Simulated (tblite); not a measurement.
**Run report: C$_{6}$H$_{6}$P$_{2}$, geometry relaxation**

System: C$_{6}$H$_{6}$P$_{2}$, SMILES C=Cc1cpccp1.
Method: GFN2-xTB geometry optimisation, gas phase (tblite 0.8.0).

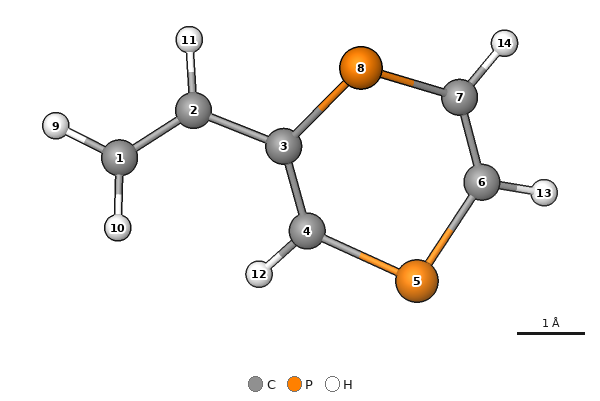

*The structure as given in the input (ball-and-stick view, seen on its broad side; atoms are numbered from 1 in the order of the input).*

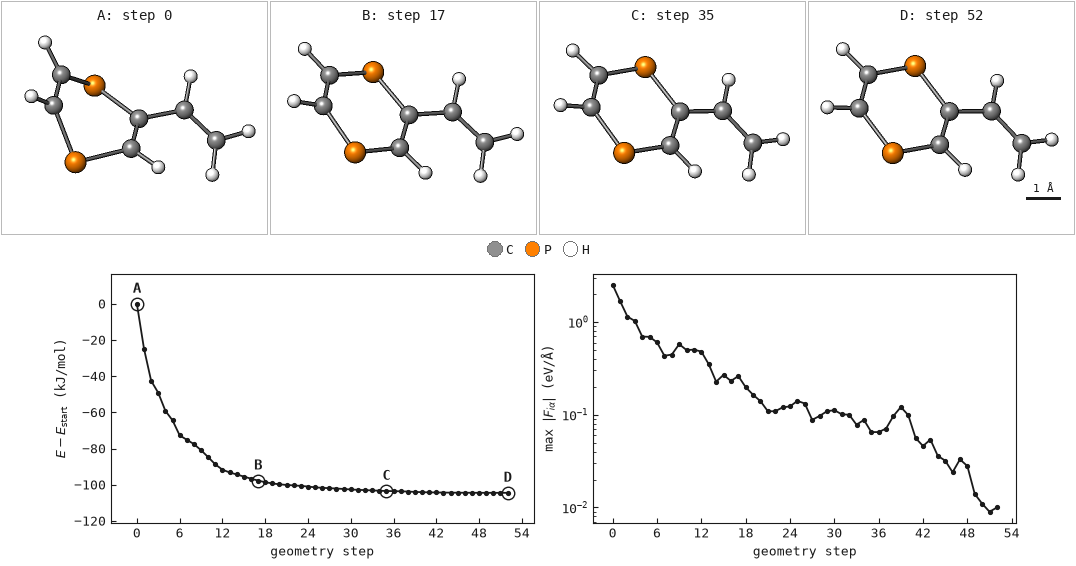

*Frames of the relaxation (ball-and-stick view, seen at an oblique angle) above the curves, on which the letters mark them (steps are counted from 0).*

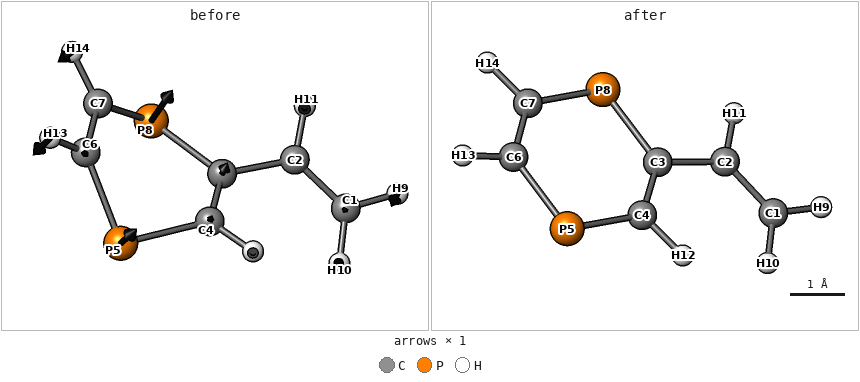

*Before (left) and after (right) the relaxation, at one scale (ball-and-stick view, seen at an oblique angle). The black arrows give the displacements, at true length.*

P8 moves most after the best rigid fit: 0.92 Å. Largest moves by element: P 0.92 Å, H 0.59 Å, C 0.29 Å. Among the contacts that change: C4–P5 1.845 → 1.733 Å, C7–P8 1.837 → 1.736 Å, C3–P8 1.856 → 1.760 Å, P5–C6 1.832 → 1.739 Å. Among the angles that change: C3–P8–C7 97.0° → 103.3°, C3–C4–P5 124.2° → 130.5°, C6–C7–P8 124.6° → 129.2°. After 52 geometry steps the energy has fallen by 104.5 kJ/mol. The largest force component goes from 2.5 to 0.01 eV/Å. (Atoms are counted from 1 in the order of the input.)

These pictures come from the run below.

Input
```
{"job": {"kind": "relax", "xc": "GFN2-xTB", "basis": "xTB"}, "charge": 0, "multiplicity": 1}
C     -2.826200    -0.046800    -0.160600
C     -1.735900     0.484300     0.381700
C     -0.370100    -0.083200     0.257900
C      0.061500    -0.705500    -0.907700
P      1.726300    -1.472500    -1.118000
C      2.673900    -0.151100    -0.274300
C      2.262200     0.500800     0.869200
P      0.693700     0.154000     1.759900
H     -3.795900     0.422200     0.003200
H     -2.827300    -0.950700    -0.753000
H     -1.829500     1.370700     1.005200
H     -0.607900    -0.828700    -1.746900
H      3.651900     0.080300    -0.675900
H      2.922600     1.225800     1.337000
```

The first line tells a small driver script what to run in tblite; the rest is the geometry in Å.

Command:
```bash
OMP_NUM_THREADS=1 python <driver script> task.json out
```

The program's output
```
step      E/eV     max force
  0    -566.29940    2.631
  1    -566.55685    1.729
  2    -566.74054    1.188
  3    -566.80960    1.068
  4    -566.91265    0.799
  5    -566.96707    0.780
  6    -567.05302    0.665
  7    -567.07853    0.479
  8    -567.10302    0.480
  9    -567.13819    0.618
 10    -567.17776    0.658
 11    -567.21940    0.687
 12    -567.24977    0.530
 13    -567.26553    0.363
 14    -567.27700    0.298
 15    -567.28926    0.312
 16    -567.30117    0.286
 17    -567.31223    0.314
 18    -567.32156    0.233
 19    -567.32856    0.240
 20    -567.33357    0.208
 21    -567.33722    0.143
 22    -567.33988    0.144
 23    -567.34263    0.160
 24    -567.34637    0.151
 25    -567.35099    0.162
 26    -567.35379    0.159
 27    -567.35575    0.128
 28    -567.35780    0.113
 29    -567.36039    0.140
 30    -567.36315    0.116
 31    -567.36527    0.115
 32    -567.36685    0.111
 33    -567.36853    0.091
 34    -567.37037    0.111
 35    -567.37181    0.088
 36    -567.37276    0.085
 37    -567.37369    0.080
 38    -567.37511    0.100
 39    -567.37703    0.122
 40    -567.37869    0.101
 41    -567.37967    0.061
 42    -567.38032    0.057
 43    -567.38086    0.059
 44    -567.38135    0.057
 45    -567.38170    0.046
 46    -567.38193    0.032
 47    -567.38210    0.034
 48    -567.38222    0.028
 49    -567.38230    0.018
 50    -567.38234    0.015
 51    -567.38236    0.011
 52    -567.38238    0.010
```

Trajectory as extended XYZ (Å, eV, eV/Å), 16 of the 53 frames kept, from step=0 to step=52
```
14
Properties=species:S:1:pos:R:3:forces:R:3 step=0 energy=-566.29940
C    -2.8262   -0.0468   -0.1606   -0.2990   0.2180   0.1050
C    -1.7359    0.4843    0.3817    0.5340  -0.5380   0.0390
C    -0.3701   -0.0832    0.2579    0.6640  -0.0520   0.0620
C     0.0615   -0.7055   -0.9077    1.3660  -0.4020   1.3970
P     1.7263   -1.4725   -1.1180   -0.7340   2.5110   0.2820
C     2.6739   -0.1511   -0.2743   -1.2590  -0.7270   0.5110
C     2.2622    0.5008    0.8692   -1.1320  -1.0900  -0.0950
P     0.6937    0.1540    1.7599    0.5640   0.8630  -2.2990
H    -3.7959    0.4222    0.0032    0.3100  -0.1930  -0.1490
H    -2.8273   -0.9507   -0.7530    0.0880   0.1300   0.0780
H    -1.8295    1.3707    1.0052    0.1030  -0.1700  -0.0900
H    -0.6079   -0.8287   -1.7469   -0.0260  -0.0940   0.1230
H     3.6519    0.0803   -0.6759   -0.0380  -0.2260  -0.0050
H     2.9226    1.2258    1.3370   -0.1430  -0.2290   0.0400
14
Properties=species:S:1:pos:R:3:forces:R:3 step=3 energy=-566.80960
C    -2.8223   -0.0434   -0.1566    0.3890  -0.0020   0.0980
C    -1.7126    0.4572    0.3875   -0.1920  -0.1700   0.0000
C    -0.3448   -0.0804    0.2640   -0.2430   0.1660   0.0630
C     0.0979   -0.7248   -0.8608   -0.3490  -0.0140  -0.1710
P     1.6999   -1.3544   -1.1324    0.2150   0.0360  -1.0240
C     2.6385   -0.1780   -0.2575    0.3110   0.0770  -0.1060
C     2.2274    0.4651    0.8697    0.2290   0.1760   0.0430
P     0.7034    0.2158    1.6624   -0.4730   0.8370   0.4660
H    -3.7848    0.4169   -0.0036    0.0840   0.0410  -0.0200
H    -2.8226   -0.9420   -0.7480    0.0510  -0.0630  -0.0520
H    -1.8187    1.3534    0.9971    0.1940  -0.1810  -0.0090
H    -0.5887   -0.8362   -1.7125    0.2000  -0.2000   0.4600
H     3.6268    0.0568   -0.6651   -0.2350  -0.3190   0.1790
H     2.8999    1.1935    1.3337   -0.1800  -0.3840   0.0750
14
Properties=species:S:1:pos:R:3:forces:R:3 step=7 energy=-567.07853
C    -2.8053   -0.0636   -0.1591    0.1080   0.0100   0.0340
C    -1.7082    0.4237    0.4023   -0.1380   0.0010  -0.1690
C    -0.3414   -0.0623    0.2826    0.1240  -0.1520  -0.0440
C     0.1113   -0.7417   -0.8257   -0.2100   0.1020  -0.1960
P     1.7026   -1.2202   -1.3274   -0.0860   0.1650   0.1770
C     2.6182   -0.2046   -0.2601    0.0760   0.1950   0.0530
C     2.1961    0.4402    0.8748    0.2020   0.0390  -0.0520
P     0.6433    0.4447    1.6496    0.1820   0.1010  -0.2300
H    -3.7513    0.4180   -0.0132   -0.1830   0.0270   0.0000
H    -2.8042   -0.9520   -0.7576    0.0220  -0.1750  -0.1290
H    -1.7772    1.3173    1.0047   -0.1490   0.0870   0.1820
H    -0.5892   -0.8977   -1.6338   -0.4320  -0.2010   0.0490
H     3.6185   -0.0161   -0.6299    0.2080  -0.0230   0.2470
H     2.8862    1.1139    1.3705    0.2750  -0.1760   0.0790
14
Properties=species:S:1:pos:R:3:forces:R:3 step=10 energy=-567.17776
C    -2.8082   -0.0820   -0.1679    0.0310  -0.0170  -0.0630
C    -1.7150    0.4212    0.3930    0.0640   0.0030   0.3130
C    -0.3316   -0.0692    0.2877   -0.3940   0.3490  -0.3950
C     0.0878   -0.7340   -0.8514   -0.4650   0.0950   0.0860
P     1.6874   -1.1294   -1.3851    0.0230   0.0510   0.0240
C     2.6239   -0.1905   -0.2683    0.2830   0.2290   0.1510
C     2.2121    0.4439    0.8819    0.4970   0.1350  -0.1440
P     0.6510    0.5687    1.6027   -0.0500  -0.1770  -0.2820
H    -3.7585    0.4154   -0.0203    0.1030  -0.2500  -0.1150
H    -2.7915   -0.9815   -0.7813   -0.0640   0.3510   0.2130
H    -1.7885    1.3100    1.0392   -0.1470  -0.4060  -0.2920
H    -0.6841   -0.9691   -1.5955    0.1730  -0.0250   0.3290
H     3.6675   -0.0533   -0.5675   -0.2010  -0.1300   0.1730
H     2.9470    1.0493    1.4106    0.1460  -0.2080   0.0040
14
Properties=species:S:1:pos:R:3:forces:R:3 step=14 energy=-567.27700
C    -2.8083   -0.0934   -0.1762   -0.0760  -0.0040   0.0410
C    -1.7319    0.4021    0.4129   -0.0990   0.0030  -0.0430
C    -0.3509   -0.0160    0.2517    0.1620   0.1920   0.0080
C     0.0458   -0.7219   -0.8621    0.2240   0.0830   0.0210
P     1.6618   -1.0140   -1.4344    0.0250  -0.0530   0.0370
C     2.6456   -0.1663   -0.2709   -0.0620  -0.0250  -0.0620
C     2.2616    0.4630    0.8824   -0.0700   0.0290  -0.0160
P     0.6628    0.6796    1.5084    0.0760   0.0710   0.0960
H    -3.7605    0.3785   -0.0416   -0.2270  -0.0390   0.0380
H    -2.7867   -0.9744   -0.7863   -0.0110  -0.1110  -0.1510
H    -1.8254    1.2670    1.0503   -0.1820   0.1520   0.1800
H    -0.7521   -1.0483   -1.5219    0.1410  -0.0830  -0.0610
H     3.7039   -0.1151   -0.4958    0.0580  -0.1510  -0.1740
H     3.0337    0.9585    1.4613    0.0430  -0.0640   0.0870
14
Properties=species:S:1:pos:R:3:forces:R:3 step=17 energy=-567.31223
C    -2.8244   -0.1004   -0.1753    0.0270  -0.0640   0.0050
C    -1.7527    0.4018    0.4244    0.0470   0.2610  -0.1680
C    -0.3470    0.0499    0.2302   -0.0600  -0.1850   0.1320
C     0.0616   -0.7002   -0.8554   -0.1350   0.1620  -0.0300
P     1.6626   -0.9978   -1.4450    0.1050  -0.0290   0.1070
C     2.6506   -0.1605   -0.2804    0.1330   0.0630   0.0660
C     2.2759    0.4778    0.8769    0.1040  -0.1120  -0.0480
P     0.6741    0.7169    1.4981    0.0680   0.1700  -0.0490
H    -3.7931    0.3482   -0.0438   -0.0530  -0.0870   0.1100
H    -2.7902   -0.9728   -0.8040    0.0250  -0.0030  -0.0910
H    -1.8727    1.2644    1.0720   -0.1020  -0.0390   0.0820
H    -0.7272   -1.0812   -1.5016    0.0950   0.0220   0.0260
H     3.7153   -0.1646   -0.5089   -0.0900  -0.0340  -0.0300
H     3.0663    0.9181    1.4907   -0.1640  -0.1220  -0.1120
14
Properties=species:S:1:pos:R:3:forces:R:3 step=21 energy=-567.33722
C    -2.8302   -0.1123   -0.1762    0.0190   0.0370  -0.0360
C    -1.7667    0.4277    0.4102   -0.0120  -0.0700   0.0540
C    -0.3550    0.0809    0.2329   -0.0040   0.1090  -0.0440
C     0.0625   -0.6660   -0.8517    0.0490  -0.0460   0.0290
P     1.6639   -0.9652   -1.4505   -0.0820  -0.0630   0.0140
C     2.6676   -0.1575   -0.2847   -0.0230  -0.1040  -0.0350
C     2.2909    0.4702    0.8722   -0.0850  -0.0080   0.0230
P     0.6892    0.7972    1.4611   -0.0340   0.0170  -0.0810
H    -3.8143    0.3036   -0.0283    0.0460  -0.0950   0.0970
H    -2.7841   -0.9678   -0.8301    0.0720   0.0490  -0.0330
H    -1.9218    1.2512    1.1003   -0.0030   0.0130  -0.0130
H    -0.7092   -1.1096   -1.4736   -0.0340   0.0980  -0.0280
H     3.7261   -0.2130   -0.5110    0.0860   0.0330   0.0330
H     3.0803    0.8602    1.5072    0.0040   0.0310   0.0200
14
Properties=species:S:1:pos:R:3:forces:R:3 step=24 energy=-567.34637
C    -2.8262   -0.1123   -0.1820    0.0040  -0.0340   0.0290
C    -1.7719    0.4323    0.4117    0.0090   0.0040   0.0270
C    -0.3612    0.1052    0.2269    0.1110   0.0380  -0.0750
C     0.0658   -0.6574   -0.8423   -0.0670  -0.0290  -0.0420
P     1.6561   -0.9681   -1.4491    0.0950  -0.0740  -0.0210
C     2.6730   -0.1724   -0.2863   -0.0040   0.0010   0.0850
C     2.2866    0.4605    0.8686    0.0710   0.0090  -0.0710
P     0.6873    0.8325    1.4362    0.0400   0.0450   0.0710
H    -3.8141    0.2682   -0.0022   -0.1010  -0.0090   0.0660
H    -2.7687   -0.9542   -0.8459    0.0700  -0.0530  -0.1230
H    -1.9401    1.2454    1.1071    0.0120   0.0600   0.0640
H    -0.7010   -1.0986   -1.4677   -0.1230   0.0340  -0.0580
H     3.7368   -0.2250   -0.5083   -0.0700  -0.0060   0.0680
H     3.0768    0.8435    1.5113   -0.0470   0.0130  -0.0220
14
Properties=species:S:1:pos:R:3:forces:R:3 step=28 energy=-567.35780
C    -2.8229   -0.1177   -0.1812    0.0170  -0.0230   0.0520
C    -1.7749    0.4447    0.4115    0.0460   0.0080  -0.0390
C    -0.3578    0.1315    0.2091   -0.0130   0.0020  -0.0080
C     0.0587   -0.6518   -0.8510    0.0520   0.0460  -0.0330
P     1.6586   -1.0079   -1.4287   -0.0600   0.0160   0.0080
C     2.6781   -0.1909   -0.2795   -0.0800  -0.0220  -0.0090
C     2.2899    0.4603    0.8609   -0.0690   0.0690   0.0560
P     0.6937    0.8486    1.4266   -0.0410  -0.0160  -0.0350
H    -3.8223    0.2229    0.0377    0.0400  -0.0640  -0.0350
H    -2.7411   -0.9381   -0.8773   -0.0110   0.0750   0.0320
H    -1.9546    1.2481    1.1211    0.0600  -0.0650   0.0000
H    -0.7199   -1.0678   -1.4844    0.0310   0.0210   0.0010
H     3.7421   -0.2281   -0.4947   -0.0290  -0.0970   0.0120
H     3.0719    0.8457    1.5075    0.0580   0.0500  -0.0040
14
Properties=species:S:1:pos:R:3:forces:R:3 step=31 energy=-567.36527
C    -2.8156   -0.1312   -0.1672    0.0100   0.0540  -0.1010
C    -1.7700    0.4541    0.4049   -0.0130  -0.0560   0.0580
C    -0.3530    0.1582    0.1901   -0.0030   0.0040   0.0220
C     0.0578   -0.6365   -0.8629    0.0140   0.0580  -0.0220
P     1.6545   -1.0125   -1.4300   -0.0620   0.0160   0.0240
C     2.6661   -0.2060   -0.2681   -0.0180   0.0170  -0.0170
C     2.2869    0.4721    0.8605   -0.0380   0.0040   0.0130
P     0.6918    0.8890    1.4051   -0.0310  -0.0070  -0.0290
H    -3.8239    0.1713    0.0593    0.0280   0.0000   0.0390
H    -2.7200   -0.9124   -0.9007   -0.0070  -0.0720   0.0010
H    -1.9540    1.2315    1.1375    0.0440   0.0200   0.0530
H    -0.7296   -1.0516   -1.4843    0.0480  -0.0020  -0.0440
H     3.7299   -0.2673   -0.4731    0.0250  -0.0970   0.0180
H     3.0784    0.8408    1.5067    0.0040   0.0630  -0.0140
14
Properties=species:S:1:pos:R:3:forces:R:3 step=35 energy=-567.37181
C    -2.8060   -0.1323   -0.1745   -0.0120  -0.0210   0.0310
C    -1.7677    0.4522    0.4116   -0.0190   0.0130   0.0040
C    -0.3519    0.1775    0.1785   -0.0260  -0.0140   0.0010
C     0.0555   -0.6119   -0.8786   -0.0440  -0.0090  -0.0010
P     1.6450   -1.0175   -1.4267    0.0620   0.0180  -0.0160
C     2.6535   -0.2175   -0.2584    0.0650  -0.0270   0.0250
C     2.2789    0.4829    0.8592    0.0610   0.0170  -0.0610
P     0.6846    0.9209    1.3874    0.0470   0.0160   0.0220
H    -3.8165    0.1286    0.0871   -0.0100   0.0450  -0.0130
H    -2.7026   -0.9041   -0.9192   -0.0080   0.0010   0.0250
H    -1.9402    1.2184    1.1616   -0.0540  -0.0520   0.0060
H    -0.7280   -1.0323   -1.4997   -0.0100   0.0200  -0.0470
H     3.7182   -0.3218   -0.4483   -0.0020  -0.0320   0.0460
H     3.0765    0.8565    1.4977   -0.0500   0.0260  -0.0230
14
Properties=species:S:1:pos:R:3:forces:R:3 step=38 energy=-567.37511
C    -2.8058   -0.1352   -0.1741   -0.0270  -0.0210   0.0610
C    -1.7706    0.4513    0.4159    0.0200  -0.0310  -0.0130
C    -0.3547    0.1842    0.1737    0.0270  -0.0080   0.0120
C     0.0487   -0.5997   -0.8898    0.0950  -0.0190   0.0240
P     1.6462   -1.0141   -1.4245   -0.0600   0.0060  -0.0270
C     2.6577   -0.2243   -0.2525   -0.0220  -0.0660  -0.0170
C     2.2848    0.4948    0.8511   -0.0720   0.0180   0.0080
P     0.6902    0.9336    1.3792   -0.0370  -0.0140  -0.0730
H    -3.8165    0.1185    0.0945   -0.0110   0.0300  -0.0260
H    -2.6988   -0.9037   -0.9222   -0.0170   0.0300   0.0270
H    -1.9449    1.2048    1.1769   -0.0570  -0.0220   0.0060
H    -0.7314   -1.0242   -1.5150    0.0300   0.0650  -0.0050
H     3.7186   -0.3559   -0.4276    0.0970  -0.0140   0.0090
H     3.0758    0.8695    1.4924    0.0360   0.0450   0.0150
14
Properties=species:S:1:pos:R:3:forces:R:3 step=42 energy=-567.38032
C    -2.8063   -0.1441   -0.1630   -0.0100  -0.0060  -0.0040
C    -1.7710    0.4439    0.4239   -0.0220  -0.0280   0.0220
C    -0.3554    0.1912    0.1680   -0.0100  -0.0220  -0.0030
C     0.0534   -0.5830   -0.9007    0.0000   0.0270  -0.0260
P     1.6455   -1.0140   -1.4285    0.0460  -0.0330   0.0070
C     2.6613   -0.2525   -0.2397    0.0100   0.0170   0.0110
C     2.2820    0.5092    0.8347    0.0250  -0.0240   0.0280
P     0.6890    0.9599    1.3546    0.0010   0.0390  -0.0010
H    -3.8164    0.1043    0.1098   -0.0310   0.0060  -0.0070
H    -2.6928   -0.8951   -0.9253   -0.0430  -0.0220  -0.0150
H    -1.9574    1.1771    1.2016    0.0180   0.0110   0.0010
H    -0.7234   -0.9858   -1.5438   -0.0010   0.0330   0.0110
H     3.7251   -0.4142   -0.3910   -0.0180   0.0170   0.0120
H     3.0658    0.9026    1.4771    0.0350  -0.0150  -0.0370
14
Properties=species:S:1:pos:R:3:forces:R:3 step=45 energy=-567.38170
C    -2.8104   -0.1460   -0.1608   -0.0140  -0.0020  -0.0110
C    -1.7728    0.4367    0.4282    0.0010  -0.0040  -0.0150
C    -0.3560    0.1839    0.1696   -0.0040   0.0210   0.0060
C     0.0573   -0.5785   -0.9061   -0.0200   0.0010   0.0190
P     1.6505   -1.0205   -1.4259    0.0030   0.0110   0.0190
C     2.6629   -0.2546   -0.2369    0.0100  -0.0120   0.0210
C     2.2833    0.5092    0.8361    0.0110   0.0110  -0.0150
P     0.6881    0.9597    1.3524    0.0270   0.0180   0.0240
H    -3.8207    0.1112    0.1070    0.0020  -0.0080   0.0010
H    -2.7024   -0.8990   -0.9233   -0.0280   0.0000   0.0100
H    -1.9564    1.1749    1.2039    0.0220  -0.0320  -0.0250
H    -0.7219   -0.9728   -1.5503   -0.0020   0.0040  -0.0220
H     3.7271   -0.4167   -0.3845   -0.0150   0.0130   0.0040
H     3.0707    0.9120    1.4684    0.0060  -0.0210  -0.0150
14
Properties=species:S:1:pos:R:3:forces:R:3 step=49 energy=-567.38230
C    -2.8123   -0.1488   -0.1603    0.0040  -0.0010  -0.0030
C    -1.7737    0.4338    0.4276    0.0020   0.0070  -0.0080
C    -0.3559    0.1905    0.1675    0.0070  -0.0030  -0.0010
C     0.0567   -0.5715   -0.9085    0.0060  -0.0040   0.0010
P     1.6502   -1.0224   -1.4216   -0.0120  -0.0050  -0.0070
C     2.6633   -0.2617   -0.2310   -0.0070   0.0010  -0.0030
C     2.2848    0.5137    0.8334   -0.0010   0.0060   0.0020
P     0.6910    0.9720    1.3471   -0.0070  -0.0060  -0.0040
H    -3.8229    0.1019    0.1128    0.0120   0.0030   0.0090
H    -2.7067   -0.8976   -0.9269   -0.0140  -0.0100  -0.0050
H    -1.9556    1.1656    1.2078   -0.0060   0.0030   0.0040
H    -0.7212   -0.9614   -1.5578    0.0050   0.0070   0.0020
H     3.7265   -0.4283   -0.3748    0.0050   0.0000   0.0010
H     3.0752    0.9137    1.4624    0.0070   0.0030   0.0110
14
Properties=species:S:1:pos:R:3:forces:R:3 step=52 energy=-567.38238
C    -2.8124   -0.1484   -0.1610    0.0020  -0.0020   0.0000
C    -1.7733    0.4340    0.4263    0.0010   0.0010  -0.0010
C    -0.3554    0.1884    0.1686   -0.0020   0.0010  -0.0040
C     0.0574   -0.5731   -0.9076   -0.0020  -0.0010  -0.0020
P     1.6500   -1.0247   -1.4208    0.0100   0.0010   0.0010
C     2.6630   -0.2611   -0.2314    0.0050   0.0060   0.0020
C     2.2847    0.5136    0.8338    0.0040  -0.0020   0.0010
P     0.6904    0.9678    1.3498    0.0010   0.0000   0.0020
H    -3.8221    0.1052    0.1127    0.0060   0.0020   0.0060
H    -2.7101   -0.8997   -0.9260   -0.0050   0.0000   0.0010
H    -1.9550    1.1668    1.2061   -0.0050  -0.0030  -0.0060
H    -0.7203   -0.9601   -1.5586   -0.0050   0.0010   0.0010
H     3.7270   -0.4240   -0.3766   -0.0070  -0.0040   0.0000
H     3.0754    0.9149    1.4625   -0.0030  -0.0010   0.0000
```

Key numbers

| quantity | value |
| --- | --- |
| outcome | converged |
| total energy | −567.3824 eV |
| hardware | 1 CPU thread, shared host |
| peak memory | 0.18 GiB |

Timing: the GFN2-xTB geometry optimisation behind this (14 atoms in its input) took 0.37 s of wall time on one thread of Arm Neoverse V1. The machine was shared, so the time is rough.
